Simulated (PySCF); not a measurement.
# [Si2PNH7]− (SMILES N[SiH2][P-][SiH3]) at HF/6-31G(d) (spherical functions)

What is the vertical singlet–triplet gap of [Si2PNH7]− at HF/6-31G* (spherical functions)? 

The results are computed with PySCF 2.14.0.

### 1 The structure to begin with

[Si2PNH7]−: 11 atoms, total charge -1, spin state singlet. As SMILES, `N[SiH2][P-][SiH3]`. Geometry: relaxed at GFN2-xTB. This is one conformer, not always the lowest.

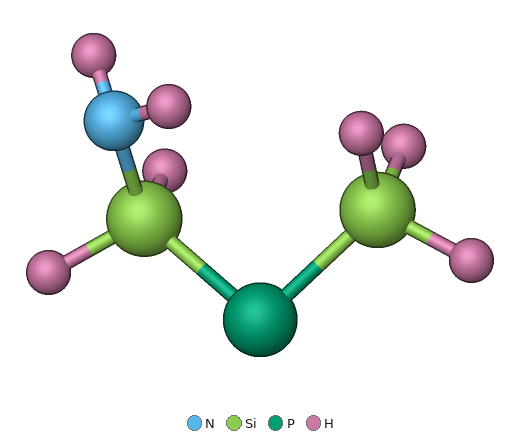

Viewed from a chosen angle; nitrogen blue, silicon green, phosphorus teal, hydrogen pink.

### 2 A single-point energy at HF/6-31G(d) (spherical functions)

job.py reads:

```python
from pyscf import gto, scf

mol = gto.Mole()
mol.atom = [
    ('N', (-0.593480, 1.797300, -0.060830)),
    ('Si', (-0.277860, 0.692160, 1.265340)),
    ('P', (1.445120, -0.589160, 0.983000)),
    ('Si', (0.818070, -1.532980, -0.851510)),
    ('H', (-0.173630, 1.502720, -0.929070)),
    ('H', (-1.566390, 2.005060, -0.231820)),
    ('H', (-0.085940, 1.579030, 2.423040)),
    ('H', (-1.557930, -0.016060, 1.535960)),
    ('H', (0.716210, -0.666550, -2.055520)),
    ('H', (-0.505120, -2.196010, -0.847260)),
    ('H', (1.780950, -2.575500, -1.231320)),
]
mol.verbose = 4
mol.basis = '6-31g*'
mol.max_memory = 1860
mol.charge = -1
mol.build()

calc0 = scf.RHF(mol)
calc0.conv_tol = 1e-10
calc0.kernel()
if not calc0.converged:
    calc0 = calc0.newton().run(calc0.mo_coeff, calc0.mo_occ)

energy = calc0.e_tot
print('E(%s) = %.9f' % ('HF', energy))
```

The run is started by

```sh
$ OMP_NUM_THREADS=1 python job.py
```

Output:

```text
PySCF version 2.14.0

[INPUT] num. atoms = 11
[INPUT] num. electrons = 58
[INPUT] charge = -1
[INPUT] spin (= nelec alpha-beta = 2S) = 0
[INPUT] symmetry False subgroup None
[INPUT] Mole.unit = angstrom
[INPUT] Symbol           X                Y                Z      unit          X                Y                Z       unit  Magmom
[INPUT]  1 N     -0.593480000000   1.797300000000  -0.060830000000 AA   -1.121514660407   3.396404763681  -0.114952040157 Bohr   0.0
[INPUT]  2 Si    -0.277860000000   0.692160000000   1.265340000000 AA   -0.525079300972   1.307992834379   2.391146054457 Bohr   0.0
[INPUT]  3 P      1.445120000000  -0.589160000000   0.983000000000 AA    2.730881017131  -1.113351043549   1.857600780447 Bohr   0.0
[INPUT]  4 Si     0.818070000000  -1.532980000000  -0.851510000000 AA    1.545928250723  -2.896912354436  -1.609120692328 Bohr   0.0
[INPUT]  5 H     -0.173630000000   1.502720000000  -0.929070000000 AA   -0.328113147008   2.839729241906  -1.755687850550 Bohr   0.0
[INPUT]  6 H     -1.566390000000   2.005060000000  -0.231820000000 AA   -2.960048104257   3.789014263320  -0.438076310197 Bohr   0.0
[INPUT]  7 H     -0.085940000000   1.579030000000   2.423040000000 AA   -0.162403063145   2.983934242472   4.578881988866 Bohr   0.0
[INPUT]  8 H     -1.557930000000  -0.016060000000   1.535960000000 AA   -2.944061021244  -0.030349001561   2.902543738287 Bohr   0.0
[INPUT]  9 H      0.716210000000  -0.666550000000  -2.055520000000 AA    1.353440747675  -1.259596948329  -3.884369843566 Bohr   0.0
[INPUT] 10 H     -0.505120000000  -2.196010000000  -0.847260000000 AA   -0.954538460040  -4.149857466806  -1.601089356299 Bohr   0.0
[INPUT] 11 H      1.780950000000  -2.575500000000  -1.231320000000 AA    3.365507741544  -4.866989633817  -2.326857571699 Bohr   0.0

nuclear repulsion = 273.280156766856
number of shells = 44
number of NR pGTOs = 208
number of NR cGTOs = 82
basis = 6-31g*
ecp = {}

******** <class 'pyscf.scf.hf.RHF'> ********
method = RHF
initial guess = minao
damping factor = 0
level_shift factor = 0
DIIS = <class 'pyscf.scf.diis.CDIIS'>
diis_start_cycle = 1
diis_space = 8
diis_damp = 0
SCF conv_tol = 1e-10
SCF conv_tol_grad = None
SCF max_cycles = 50
direct_scf = True
direct_scf_tol = 1e-13
Set gradient conv threshold to 1e-05
Initial guess from minao.
init E= -977.094465482678
  HOMO = -0.202905138305234  LUMO = 0.0793891505655844  gap/eV = 7.68162
cycle= 1 E= -977.046344077564  delta_E= 0.0481  |g|= 0.391  |ddm|= 2.85
  HOMO = -0.0455298130285451  LUMO = 0.302166013153466  gap/eV = 9.46129
cycle= 2 E= -977.101411330684  delta_E= -0.0551  |g|= 0.144  |ddm|= 0.751
  HOMO = -0.0931375365121796  LUMO = 0.301284362218634  gap/eV = 10.73277
cycle= 3 E= -977.109008563496  delta_E= -0.0076  |g|= 0.042  |ddm|= 0.258
  HOMO = -0.0909162133949808  LUMO = 0.303460904913093  gap/eV = 10.73155
cycle= 4 E= -977.109902824622  delta_E= -0.000894  |g|= 0.00975  |ddm|= 0.0909
  HOMO = -0.0887044084070721  LUMO = 0.303528592784069  gap/eV = 10.67320
cycle= 5 E= -977.109948055702  delta_E= -4.52e-05  |g|= 0.00304  |ddm|= 0.0191
  HOMO = -0.0891127535232394  LUMO = 0.303558016870999  gap/eV = 10.68512
cycle= 6 E= -977.109955386237  delta_E= -7.33e-06  |g|= 0.000833  |ddm|= 0.009
  HOMO = -0.0891134184140938  LUMO = 0.303532210574305  gap/eV = 10.68443
cycle= 7 E= -977.109956183662  delta_E= -7.97e-07  |g|= 0.000198  |ddm|= 0.00362
  HOMO = -0.0891213602663479  LUMO = 0.303540806684489  gap/eV = 10.68488
cycle= 8 E= -977.109956230954  delta_E= -4.73e-08  |g|= 4.68e-05  |ddm|= 0.000975
  HOMO = -0.0891297654861645  LUMO = 0.303534990852478  gap/eV = 10.68495
cycle= 9 E= -977.109956233442  delta_E= -2.49e-09  |g|= 1.33e-05  |ddm|= 0.000217
  HOMO = -0.0891274976603986  LUMO = 0.303536246655276  gap/eV = 10.68492
cycle= 10 E= -977.109956233639  delta_E= -1.97e-10  |g|= 4.07e-06  |ddm|= 6.26e-05
  HOMO = -0.0891279845327571  LUMO = 0.30353603799834  gap/eV = 10.68493
cycle= 11 E= -977.109956233658  delta_E= -1.86e-11  |g|= 9.93e-07  |ddm|= 2.15e-05
  HOMO = -0.0891280082479851  LUMO = 0.303536048539779  gap/eV = 10.68493
Extra cycle  E= -977.109956233654  delta_E= 3.64e-12  |g|= 4.87e-07  |ddm|= 3.87e-06
converged SCF energy = -977.109956233654
E(HF) = -977.109956234
```

Run time: 3.6 s. Hardware: 1 thread of Intel Xeon Platinum 8259CL at 2.50GHz (Skylake/Cascade Lake), shared host; peak memory 0.14 GiB.

### 3 The triplet

run.py reads:

```python
from pyscf import gto

mol = gto.M(
    atom='''
N     -0.593480     1.797300    -0.060830
Si    -0.277860     0.692160     1.265340
P      1.445120    -0.589160     0.983000
Si     0.818070    -1.532980    -0.851510
H     -0.173630     1.502720    -0.929070
H     -1.566390     2.005060    -0.231820
H     -0.085940     1.579030     2.423040
H     -1.557930    -0.016060     1.535960
H      0.716210    -0.666550    -2.055520
H     -0.505120    -2.196010    -0.847260
H      1.780950    -2.575500    -1.231320
''',
    verbose=3,
    spin=2,
    basis='6-31g*',
    max_memory=1860,
    charge=-1,
)

hf = mol.UHF()
hf.conv_tol = 1e-10
hf.kernel()
if not hf.converged:
    hf = hf.newton().run(hf.mo_coeff, hf.mo_occ)

e_final = hf.e_tot
print(f'total energy: {e_final:.8f} hartree')
```

The run is started by

```sh
$ OMP_NUM_THREADS=1 python run.py
```

Output:

```text
WARN: HOMO 0.0793891505655844 >= LUMO -0.202905138305234

converged SCF energy = -976.949551993224  <S^2> = 2.0172278  2S+1 = 3.0114633
total energy: -976.94955199 hartree
```

Run time: 6 s. Hardware: 1 thread of Intel Xeon Platinum 8259CL at 2.50GHz (Skylake/Cascade Lake), shared host; peak memory 0.16 GiB.

### 4 Outcome

At HF/6-31G* (spherical functions):

| quantity | value |
| --- | --- |
| singlet: total energy | -977.10996 Eh |
| singlet: HOMO energy | -2.43 eV |
| singlet: LUMO energy | 8.26 eV |
| singlet: HOMO–LUMO gap (to an unbound level, set by the basis) | 10.68 eV |
| triplet: total energy | -976.94955 Eh |
| triplet: HOMO energy (highest over α and β) | 2.77 eV |
| triplet: LUMO energy (lowest over α and β) | 4.79 eV |
| triplet: ⟨S²⟩ | 2.017 |
| vertical energy of the triplet above the singlet | 4.365 eV |

In words: At this shape the triplet lies 4.36 eV (101 kcal/mol) above the singlet. For an anion a state so high probably lies above electron detachment. The HOMO (triplet) lies at positive energy, 2.77 eV: the electron is unbound at this level or held by a compact basis; values depend on the basis.
